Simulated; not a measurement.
**Zn: a trial structure relaxed**

Where does Zn go from the start given, Se type (P3_221, No. 154)?

Program: an electronic-structure code. Level of theory: DFT PBE, scalar-relativistic, plane waves, PAW. These are calculated values, not measurements.

3 further runs of the same task are left out: 3 set aside as unsound or not needed.

### 1 Starting point

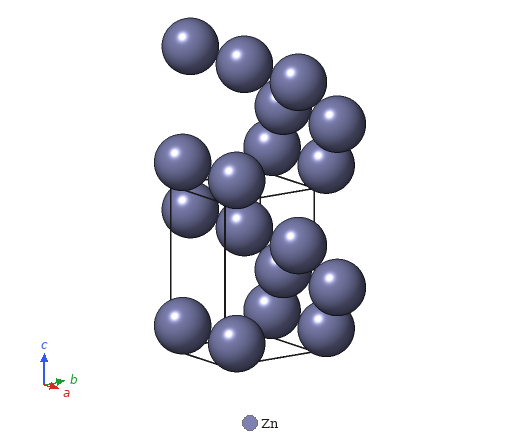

Start, viewed slightly off an axis; zinc blue. 2×1×2 cells are drawn. Atoms on the faces are drawn again on the opposite ones.

As a file:

```
Zn
1.0
     3.60929    0.00000    0.00000
    -1.80464    3.12574    0.00000
     0.00000    0.00000    4.10179
Zn
3
Direct
  0.21700 0.00000 0.16667
  0.00000 0.21700 0.83333
  0.78300 0.78300 0.50000
```

### 2 Quick check of gap, pressure and forces

Input file input.yaml:

```yaml
crystal:
  lattice:
    - [3.6092891459, 0.0, 0.0]
    - [-1.804644573, 3.12573609, 0.0]
    - [0.0, 0.0, 4.1017910864]
  atoms:
    - { symbol: Zn, position: [0.217, 0.0, 0.1666666667] }
    - { symbol: Zn, position: [0.0, 0.217, 0.8333333333] }
    - { symbol: Zn, position: [0.783, 0.783, 0.5] }
basis:
  ecutwfc: 420
kpoints:
  mp_grid: { grid: [6, 6, 4] }
hamiltonian:
  xc: pbe
scf:
  occupations: { method: gaussian, width: 0.1 }
  lower_state_search: "off"
output:
  forces: true
  stress: true
  eigenvalues: true
```

Log, shortened:

```text
[...]
SCF converged after 7 iterations
Free energy (F): -9951.837930 eV
[...]
E sigma→0 (E₀):  -9951.833763 eV
Entropy (-TS):   -0.008335 eV (-2.778 meV/atom)
Fermi energy:    10.462185 eV
[...]
--- Forces (eV/Å), atoms counted from 1 ---
  atom   1  Zn     9.34399167     0.00000000     0.00000000
  atom   2  Zn    -4.67199583     8.09213416    -0.00000000
  atom   3  Zn    -4.67199583    -8.09213416     0.00000000
[...]
--- Stress (GPa, compression-positive) ---
       38.926374       0.000000       0.000000
        0.000000      38.926374      -0.000000
        0.000000      -0.000000      71.396396
  P = ⅓ Tr σ = 49.7497 GPa (497.497 kbar)
--- Band table (eV; the first three rows and the last of 24) ---
  k-point 0: bands = ["0.2141", "0.9569", "0.9569", "1.4450", "1.4623", "1.4623", "2.4829", "2.5876", "2.5876", "2.6202", "3.0884", "3.0884", "3.6094", "3.6094", "3.6633", "3.9204", "10.0964", "10.0964", "15.0250", "16.3576", "16.3576", "17.8780"]
[...]
```

It took 1.9 s on 1 thread of an x86-64 CPU, shared host; peak memory 0.44 GiB.

From the probe: pressure 49.7 GPa, largest force 9.34 eV/Å, gap on this mesh none (metal). Stress or forces are large, so a loose relaxation on a coarse mesh comes first.

### 3 Coarse relaxation

Changes to input.yaml since step 2:

```diff
@@ -22 +22,6 @@
   eigenvalues: true
+relax:
+  adjacent_minimum: "off"
+  f_tol: 0.04
+  max_steps: 70
+  cell: { stress_tol: 0.4 }
```

Log:

```text
Warning: RAYON_NUM_THREADS=1 ignored (pool sized by the plan → 1); use --threads N
Engine: dft, x86_64-unknown-linux-gnu
Pseudopotentials: kind: paw
Pseudopotential: Zn, paw, valence charge 12, recommended cutoff 420 eV (normal), Zn.paw
Functional definition: PBE
  parameter kappa = 0.804
  parameter beta = 0.06672455060314922
  exchange = pbe_x(kappa = kappa, mu = beta*pi^2/3)
  correlation = pbe_c(beta = beta)
Crystal: 3 atoms, lattice volume = 46.275 Å³
Basis set: ecut = 420 eV, 865 PW (Γ), exchange–correlation on 50×50×60 points (8 copies of the dense FFT grid, shifted against one another)
Bands: 22, of which v1, the nominal top of the filled ones, is band 18 counted from 1 (17 counted from 0)
Symmetry: 6 space group operations
Space group: P3221 (ITA 154), of the structure as read, at distance tolerance 3.6e-5 Å
k-points: 24 of 144 (time reversal used)
Non-local potential: Zn, projectors of the file, l = 0: 2, l = 1: 2, l = 2: 3, l = 3: 1
PAW form: soft (Blöchl's): semilocal exchange-correlation on the pseudo side does not see the compensation charge
PAW one-centre angular grid: Zn, 590 points (default); XC on 64 Gauss nodes
Initial density: superposition of atomic densities (neutral atoms: chi_scale 0, normalization atom), corrected by the library's trained network
Initial wavefunctions: pseudopotential atomic-orbital guess
Functional: x = pbe(κ = 0.804, μ = 0.2195149727645171), c = pbe(β = 0.06672455060314922)
SCF iter   1: F=—  HF=-9951.840384 eV  |F-HF|=—  |Δ(HF+E_count)|=         —  Δρ=6.28e-3  dr2=1.24e-2  ethr=1.77e-3  ⟨swp⟩=5.6  Hψ=2383  notcnv=0
preconditioner: auto → Resta (q_TF=auto, 2.616 Å⁻¹)  ε∞=9.0  [insulator: Δε(μ)=0.105 eV  Ē_g=11.558 eV  σ=0.100 eV  W_gap=0.54  n_scr=20 (ndim 8)  ℏωp=32.8 eV  f_vac=0.000  D(μ)=1.66/eV (n_scr^D=20)  ε∞_Penn≈9.0]
SCF iter   2: F=—  HF=-9951.838939 eV  |F-HF|=—  |Δ(HF+E_count)|=   1.44e-3  Δρ=1.45e-3  dr2=1.09e-3  ethr=3.45e-5  ⟨swp⟩=2.1  Hψ=1112  notcnv=0
SCF iter   3: F=—  HF=-9951.838192 eV  |F-HF|=—  |Δ(HF+E_count)|=   7.47e-4  Δρ=1.34e-3  dr2=8.38e-4  ethr=3.02e-6  ⟨swp⟩=2.0  Hψ=948  notcnv=0  defer=1
SCF iter   4: F=—  HF=-9951.837966 eV  |F-HF|=—  |Δ(HF+E_count)|=   2.26e-4  Δρ=5.00e-4  dr2=1.41e-4  ethr=2.33e-6  ⟨swp⟩=2.0  Hψ=853  notcnv=0  defer=1
SCF iter   5: F=—  HF=-9951.837931 eV  |F-HF|=—  |Δ(HF+E_count)|=   3.51e-5  Δρ=1.03e-4  dr2=6.09e-6  ethr=3.91e-7  ⟨swp⟩=2.9  Hψ=988  notcnv=0  defer=1
SCF iter   6: F=—  HF=-9951.837930 eV  |F-HF|=—  |Δ(HF+E_count)|=   9.05e-7  Δρ=2.02e-5  dr2=1.98e-7  ethr=1.69e-8  ⟨swp⟩=2.4  Hψ=945  notcnv=0  defer=1
SCF iter   7: F=-9951.837930 eV  HF=-9951.837930 eV  |F-HF|=1.88e-9  |Δ(HF+E_count)|=   5.05e-9  Δρ=3.38e-6  dr2=4.93e-9  ethr=2.78e-10  ⟨swp⟩=5.3  Hψ=2109  notcnv=0
SCF 1 converged in 7 iterations: F = -9951.837930 eV  dr2 = 4.93e-9
relax step   1: F+E_penalty+E_count = -9951.83792993 eV  Δ(F+E_penalty+E_count) = +0.000e0 eV  max|allowed force component| = 9.344e0 eV/Å  Δτ_max = 0.0000 Å  P = +49.750 GPa  Ω = 46.275 Å³  (7 SCF iters, dr2 threshold 1.00e-7 eV, accepted)
Crystal: 3 atoms, lattice volume = 52.640 Å³
Basis set: ecut = 420 eV, 1023 PW (Γ), exchange–correlation on 50×50×60 points (8 copies of the dense FFT grid, shifted against one another)
Initial density: handed on by an earlier stage of this run
Initial wavefunctions: those handed on with the density
iter 1 solved again at ethr=2.72e-4 eV; its pass at ethr=3.10e-3 eV (dr2=9.81e-2 eV) is discarded
SCF iter   1: F=—  HF=-9955.454662 eV  |F-HF|=—  |Δ(HF+E_count)|=         —  Δρ=1.64e-2  dr2=9.92e-2  ethr=2.72e-4  ⟨swp⟩=1.0  Hψ=3671  notcnv=0
preconditioner: auto → Kerker (q_TF=auto, 2.561 Å⁻¹)  [metal: Δε(μ)=0.132 eV  Ē_g=10.711 eV  σ=0.100 eV  W_gap=0.48  n_scr=20 (ndim 8)  ℏωp=30.7 eV  f_vac=0.000  D(μ)=1.18/eV (n_scr^D=8)]
SCF iter   2: F=—  HF=-9955.431516 eV  |F-HF|=—  |Δ(HF+E_count)|=   2.31e-2  Δρ=6.36e-3  dr2=1.59e-2  ethr=2.72e-4  ⟨swp⟩=2.0  Hψ=1034  notcnv=0
SCF iter   3: F=—  HF=-9955.425202 eV  |F-HF|=—  |Δ(HF+E_count)|=   6.31e-3  Δρ=4.18e-3  dr2=7.97e-3  ethr=4.41e-5  ⟨swp⟩=2.0  Hψ=1077  notcnv=0
SCF iter   4: F=—  HF=-9955.423032 eV  |F-HF|=—  |Δ(HF+E_count)|=   2.17e-3  Δρ=1.54e-3  dr2=6.43e-4  ethr=2.21e-5  ⟨swp⟩=2.0  Hψ=892  notcnv=0
SCF iter   5: F=—  HF=-9955.423338 eV  |F-HF|=—  |Δ(HF+E_count)|=   3.06e-4  Δρ=2.30e-4  dr2=3.08e-5  ethr=1.79e-6  ⟨swp⟩=2.0  Hψ=955  notcnv=0
SCF iter   6: F=—  HF=-9955.423339 eV  |F-HF|=—  |Δ(HF+E_count)|=   6.49e-7  Δρ=6.62e-5  dr2=2.90e-6  ethr=8.55e-8  ⟨swp⟩=1.9  Hψ=790  notcnv=0
SCF iter   7: F=-9955.423340 eV  HF=-9955.423340 eV  |F-HF|=4.58e-8  |Δ(HF+E_count)|=   5.64e-7  Δρ=1.19e-5  dr2=6.59e-8  ethr=8.33e-10  ⟨swp⟩=5.5  Hψ=2907  notcnv=0
SCF 2 converged in 7 iterations: F = -9955.423340 eV  dr2 = 6.59e-8
relax step   2: F+E_penalty+E_count = -9955.42333956 eV  Δ(F+E_penalty+E_count) = -3.585e0 eV  max|allowed force component| = 2.921e0 eV/Å  Δτ_max = 0.1462 Å  P = +10.929 GPa  Ω = 52.640 Å³  energy of the carried Pulay correction = -6.537e-3 eV  (7 SCF iters, dr2 threshold 3.00e-7 eV, accepted)
Crystal: 3 atoms, lattice volume = 52.394 Å³
Basis set: ecut = 420 eV, 1033 PW (Γ), exchange–correlation on 50×50×60 points (8 copies of the dense FFT grid, shifted against one another)
iter 1 solved again at ethr=2.72e-5 eV; its pass at ethr=3.10e-3 eV (dr2=9.78e-3 eV) is discarded
SCF iter   1: F=—  HF=-9956.221488 eV  |F-HF|=—  |Δ(HF+E_count)|=         —  Δρ=5.94e-3  dr2=9.49e-3  ethr=2.72e-5  ⟨swp⟩=1.8  Hψ=3708  notcnv=0
preconditioner: auto → Resta (q_TF=auto, 2.563 Å⁻¹)  ε∞=9.8  [insulator: Δε(μ)=0.260 eV  Ē_g=10.404 eV  σ=0.100 eV  W_gap=0.83  n_scr=20 (ndim 8)  ℏωp=30.8 eV  f_vac=0.000  D(μ)=0.31/eV (n_scr^D=0)  ε∞_Penn≈9.8]
SCF iter   2: F=—  HF=-9956.221207 eV  |F-HF|=—  |Δ(HF+E_count)|=   2.81e-4  Δρ=3.22e-3  dr2=2.99e-3  ethr=2.64e-5  ⟨swp⟩=1.6  Hψ=675  notcnv=0
SCF iter   3: F=—  HF=-9956.221755 eV  |F-HF|=—  |Δ(HF+E_count)|=   5.47e-4  Δρ=1.50e-3  dr2=6.39e-4  ethr=8.32e-6  ⟨swp⟩=2.0  Hψ=907  notcnv=0
SCF iter   4: F=—  HF=-9956.221398 eV  |F-HF|=—  |Δ(HF+E_count)|=   3.57e-4  Δρ=4.26e-4  dr2=7.14e-5  ethr=1.78e-6  ⟨swp⟩=2.0  Hψ=964  notcnv=0
SCF iter   5: F=—  HF=-9956.221402 eV  |F-HF|=—  |Δ(HF+E_count)|=   4.15e-6  Δρ=7.27e-5  dr2=1.39e-6  ethr=1.98e-7  ⟨swp⟩=2.0  Hψ=963  notcnv=0
SCF iter   6: F=-9956.221403 eV  HF=-9956.221403 eV  |F-HF|=7.10e-8  |Δ(HF+E_count)|=   9.67e-7  Δρ=1.82e-5  dr2=1.18e-7  ethr=8.33e-10  ⟨swp⟩=7.0  Hψ=2879  notcnv=0
SCF 3 converged in 6 iterations: F = -9956.221403 eV  dr2 = 1.18e-7
relax step   3: F+E_penalty+E_count = -9956.22140276 eV  Δ(F+E_penalty+E_count) = -7.981e-1 eV  max|allowed force component| = 1.323e0 eV/Å  Δτ_max = 0.1138 Å  P = +3.876 GPa  Ω = 52.394 Å³  energy of the carried Pulay correction = -6.300e-3 eV  (6 SCF iters, dr2 threshold 3.00e-7 eV, accepted)
[... from here on, the SCF cycles and remarks between the steps are left out ...]
relax step   4: F+E_penalty+E_count = -9956.51270338 eV  Δ(F+E_penalty+E_count) = -2.913e-1 eV  max|allowed force component| = 5.057e-1 eV/Å  Δτ_max = 0.0905 Å  P = +1.182 GPa  Ω = 51.672 Å³  energy of the carried Pulay correction = -5.598e-3 eV  (7 SCF iters, dr2 threshold 3.00e-7 eV, accepted)
relax step   5: F+E_penalty+E_count = -9956.61033261 eV  Δ(F+E_penalty+E_count) = -9.763e-2 eV  max|allowed force component| = 1.370e-1 eV/Å  Δτ_max = 0.0490 Å  P = -0.432 GPa  Ω = 51.494 Å³  energy of the carried Pulay correction = -5.423e-3 eV  (6 SCF iters, dr2 threshold 3.00e-7 eV, accepted)
relax step   6: F+E_penalty+E_count = -9956.67781964 eV  Δ(F+E_penalty+E_count) = -6.749e-2 eV  max|allowed force component| = 8.518e-2 eV/Å  Δτ_max = 0.0340 Å  P = -1.547 GPa  Ω = 50.822 Å³  energy of the carried Pulay correction = -4.757e-3 eV  (5 SCF iters, dr2 threshold 3.00e-7 eV, accepted)
relax step   7: F+E_penalty+E_count = -9956.68136959 eV  Δ(F+E_penalty+E_count) = -3.550e-3 eV  max|allowed force component| = 7.502e-2 eV/Å  Δτ_max = 0.0020 Å  P = -1.059 GPa  Ω = 50.490 Å³  energy of the carried Pulay correction = -4.425e-3 eV  (5 SCF iters, dr2 threshold 3.00e-7 eV, accepted)
relax step   8: F+E_penalty+E_count = -9956.68685934 eV  Δ(F+E_penalty+E_count) = -5.490e-3 eV  max|allowed force component| = 2.296e-3 eV/Å  Δτ_max = 0.0120 Å  P = +0.129 GPa  Ω = 49.411 Å³  energy of the carried Pulay correction = -3.329e-3 eV  (5 SCF iters, dr2 threshold 3.00e-7 eV, accepted)
relax step   9: F+E_penalty+E_count = -9956.68717370 eV  Δ(F+E_penalty+E_count) = -3.144e-4 eV  max|allowed force component| = 4.472e-4 eV/Å  Δτ_max = 0.0004 Å  P = +0.039 GPa  Ω = 49.569 Å³  energy of the carried Pulay correction = -3.491e-3 eV  (4 SCF iters, dr2 threshold 3.00e-7 eV, accepted)
relax step  10: F+E_penalty+E_count = -9956.70265797 eV  Δ(F+E_penalty+E_count) = -1.548e-2 eV  max|allowed force component| = 4.403e-4 eV/Å  Δτ_max = 0.0000 Å  P = +0.512 GPa  Ω = 49.569 Å³  stress off target by 8.60e-1 GPa  SCF on the basis re-selected at this cell (its energy is not comparable with the rows above)  (7 SCF iters)
relax step  11: F+E_penalty+E_count = -9956.70371857 eV  Δ(F+E_penalty+E_count) = -1.061e-3 eV  max|allowed force component| = 1.506e-5 eV/Å  Δτ_max = 0.0001 Å  P = +0.090 GPa  Ω = 49.858 Å³  energy of the carried Pulay correction = -1.675e-4 eV  (4 SCF iters, dr2 threshold 3.00e-7 eV, accepted)
iter 1 solved again at ethr=6.02e-8 eV; its pass at ethr=3.10e-3 eV (dr2=2.17e-5 eV) is discarded
SCF iter   1: F=—  HF=-9956.703831 eV  |F-HF|=—  |Δ(HF+E_count)|=         —  Δρ=2.02e-4  dr2=6.09e-7  ethr=6.02e-8  ⟨swp⟩=3.1  Hψ=3880  notcnv=0
preconditioner: auto → Resta (q_TF=auto, 2.584 Å⁻¹)  ε∞=10.0  [insulator: Δε(μ)=0.232 eV  Ē_g=10.510 eV  σ=0.100 eV  W_gap=0.69  n_scr=20 (ndim 8)  ℏωp=31.6 eV  f_vac=0.000  D(μ)=0.50/eV (n_scr^D=0)  ε∞_Penn≈10.0]
SCF iter   2: F=—  HF=-9956.703913 eV  |F-HF|=—  |Δ(HF+E_count)|=   8.20e-5  Δρ=1.02e-4  dr2=2.27e-7  ethr=1.69e-9  ⟨swp⟩=2.0  Hψ=892  notcnv=0
SCF iter   3: F=—  HF=-9956.703936 eV  |F-HF|=—  |Δ(HF+E_count)|=   2.28e-5  Δρ=3.32e-5  dr2=6.29e-8  ethr=6.30e-10  ⟨swp⟩=2.0  Hψ=899  notcnv=0
SCF iter   4: F=—  HF=-9956.703937 eV  |F-HF|=—  |Δ(HF+E_count)|=   1.84e-6  Δρ=6.69e-6  dr2=5.51e-9  ethr=1.75e-10  ⟨swp⟩=2.0  Hψ=911  notcnv=0
SCF iter   5: F=-9956.703938 eV  HF=-9956.703938 eV  |F-HF|=2.42e-10  |Δ(HF+E_count)|=   5.28e-8  Δρ=6.18e-7  dr2=9.81e-11  ethr=5.33e-12  ⟨swp⟩=4.2  Hψ=1998  notcnv=0
SCF 12 converged in 5 iterations: F = -9956.703938 eV  dr2 = 9.81e-11
relax step  12: F+E_penalty+E_count = -9956.70393755 eV  Δ(F+E_penalty+E_count) = -2.190e-4 eV  max|allowed force component| = 1.477e-5 eV/Å  Δτ_max = 0.0000 Å  P = +0.089 GPa  Ω = 49.858 Å³  stress off target by 1.34e-1 GPa  SCF on the basis re-selected at this cell (its energy is not comparable with the rows above)  (5 SCF iters)
basis re-selected at this cell: Δ(F+E_penalty+E_count) = -2.190e-4 eV, ΔP = -0.001 GPa vs the last step (what re-selecting the basis moved, of the pressure what is left beyond the Pulay correction that the steps carried, after the strain that the cell walked since its last selection, with what the two solves' SCF thresholds leave and, on support functions, any second-order correction that the steps lacked; it is no measure of the basis error at this ecutwfc). This SCF's stress stands 1.34e-1 GPa from its target on what of the cell is left free (relax.cell.stress_tol is 4.00e-1 GPa) and its largest allowed force component is 1.48e-5 eV/Å (relax.f_tol is 4.00e-2 eV/Å): within both
SCF converged after 5 iterations
Free energy (F): -9956.703938 eV
Harris-Foulkes:  -9956.703938 eV  (|F-HF|=2.42e-10)
Internal energy: -9956.701416 eV  (E = F + TS)
E sigma→0 (E₀):  -9956.702677 eV
Entropy (-TS):   -0.002521 eV (-0.840 meV/atom)
Fermi energy:    9.687519 eV
--- Per-component energies (eV) ---
  E_band       = 105.907164
  E_kinetic    = 391.822534
  E_local      = -4819.365857  (includes V_loc(G=0)·N_el)
  E_nonlocal   = 1831.816734
  E_hartree    = 2016.475198
  E_xc         = -412.216242
  E_vxc        = -156.436121  (∫ρ·V_xc dr)
  E_paw        = -5474.152303  (= ΣΔE_a)
  E_vpaw       = -1174.878880  (= ΣTr[D̂ρ^β])
  E_aug_tail   = -0.001119  (compensation charges beyond the density's cutoff)
  E_ewald      = -3491.080361
  E_smearing   = -0.002521  (= −TS)
  E_closure    = -0.000000  (closes the sum)
  Σ components = -9956.703938   (vs F -9956.703938, Δ=0.00e0)
--- Forces (eV/Å), atoms counted from 1 ---
  atom   1  Zn     0.00001477     0.00000000     0.00000000
  atom   2  Zn    -0.00000739     0.00001279     0.00000000
  atom   3  Zn    -0.00000739    -0.00001279     0.00000000
  max |Σ_I F_I| component: 1.24e-22 eV/Å
--- Stress (GPa, compression-positive) ---
        0.133847      -0.000000      -0.000000
       -0.000000       0.133847       0.000000
        0.000000       0.000000      -0.001133
  P = ⅓ Tr σ = 0.0889 GPa (0.889 kbar)
--- Band table (eV; the first three rows and the last of 24) ---
  k-point 0: bands = ["0.0394", "1.8219", "1.8219", "2.1006", "2.1006", "2.1778", "2.1778", "2.1778", "2.1778", "2.6499", "2.6499", "2.6499", "2.6499", "2.6546", "2.7768", "2.7768", "12.5032", "12.5032", "12.5032", "12.5032", "12.5602", "12.5602"]
  k-point 1: bands = ["0.8080", "1.8355", "1.8355", "1.8787", "1.8787", "2.1295", "2.1404", "2.1404", "2.2664", "2.6182", "2.6182", "2.7457", "2.7745", "2.7745", "2.9500", "2.9500", "7.8473", "12.9186", "12.9186", "13.5499", "13.5499", "14.2642"]
  k-point 2: bands = ["1.7346", "1.7346", "1.9234", "1.9234", "1.9234", "1.9234", "2.0742", "2.0742", "2.3979", "2.7397", "2.7397", "2.7397", "2.7397", "3.0797", "3.0797", "3.9607", "3.9607", "13.7167", "13.7167", "15.8005", "16.1378", "16.1379"]
  k-point 23: bands = ["1.9419", "1.9419", "1.9419", "2.0362", "2.0362", "2.0362", "2.3277", "2.3277", "2.3277", "2.5914", "2.5914", "2.5914", "2.7134", "2.7134", "2.7134", "7.9280", "7.9280", "7.9280", "8.1004", "8.1004", "8.1004", "19.3267"]
--- Relaxed structure (10 steps of the walk, 10 accepted, 2 SCFs on fresh bases) ---
  F+E_penalty+E_count = -9956.70393755 eV   max|allowed force component| = 1.477e-5 eV/Å   (the final SCF, on the basis selected at the relaxed cell)
  cell:  # Å, volume = 49.8578 Å³
    - [4.100616128173712, 3.2797224782449974e-11, -1.948237056153384e-18]
    - [-2.050308064115259, 3.5512377381502223, 3.896474112252735e-18]
    - [-2.214081795095918e-18, 3.8349021610777294e-18, 3.4237645168409125]
  atoms:
    - { symbol: Zn, position: [0.3333327300098578, 9.309459656607413e-18, 0.16666666666666669] }
    - { symbol: Zn, position: [2.775557561563723e-17, 0.33333273000985775, 0.8333333333333334] }
    - { symbol: Zn, position: [0.666667269990142, 0.666667269990142, 0.5] }
```

It took 24 s on 1 thread of an x86-64 CPU, shared host; peak memory 0.47 GiB.

Relaxation path:

| step | E - E(step 1) (eV/cell) | largest force component (eV/Å) | pressure (GPa) | volume (Å³) |
| --- | --- | --- | --- | --- |
| 1 | 0.0000 | 9.3440 | 49.75 | 46.28 |
| 2 | -3.5854 | 2.9212 | 10.93 | 52.64 |
| 3 | -4.3835 | 1.3229 | 3.88 | 52.39 |
| 4 | -4.6748 | 0.5057 | 1.18 | 51.67 |
| 5 | -4.7724 | 0.1370 | -0.43 | 51.49 |
| 6 | -4.8399 | 0.0852 | -1.55 | 50.82 |
| 7 | -4.8434 | 0.0750 | -1.06 | 50.49 |
| 8 | -4.8489 | 0.0023 | 0.13 | 49.41 |
| 9 | -4.8492 | 0.0004 | 0.04 | 49.57 |
| 10 | -4.8647 | 0.0004 | 0.51 | 49.57 |
| 11 | -4.8658 | 0.0000 | 0.09 | 49.86 |
| 12 | -4.8660 | 0.0000 | 0.09 | 49.86 |

Step 1 is the start. Steps 10, 12 each repeat the geometry before them on a plane-wave basis chosen anew, so the energy can jump there without any move.

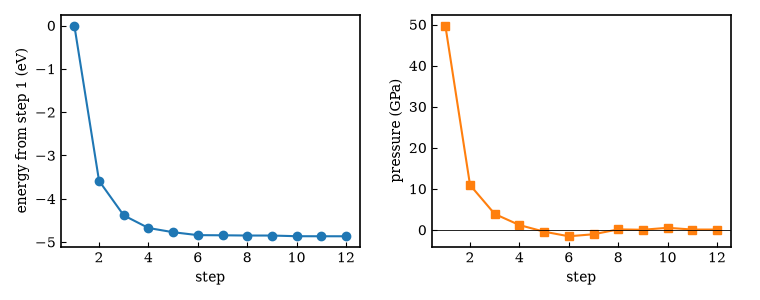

Energy and pressure along the relaxation.

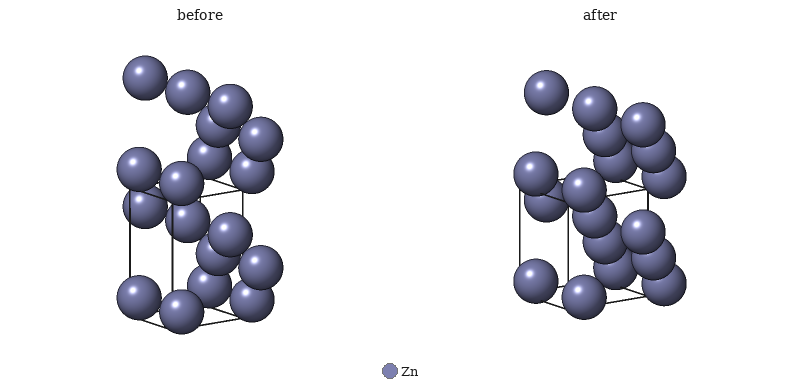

The structure before (left) and after (right) the relaxation, drawn at the same scale.

|  | before | after | change |
| --- | --- | --- | --- |
| a (Å) | 3.609 | 4.101 | +13.6 % |
| b (Å) | 3.609 | 4.101 | +13.6 % |
| c (Å) | 4.102 | 3.424 | -16.5 % |
| volume (Å³/atom) | 15.43 | 16.62 | +7.7 % |
| shortest distance (Å) | 1.926 | 2.628 | +36.5 % |
| space group (0.01 Å) | P3_221 | R-3m | changed |

(Continued in part 2 of 3.)
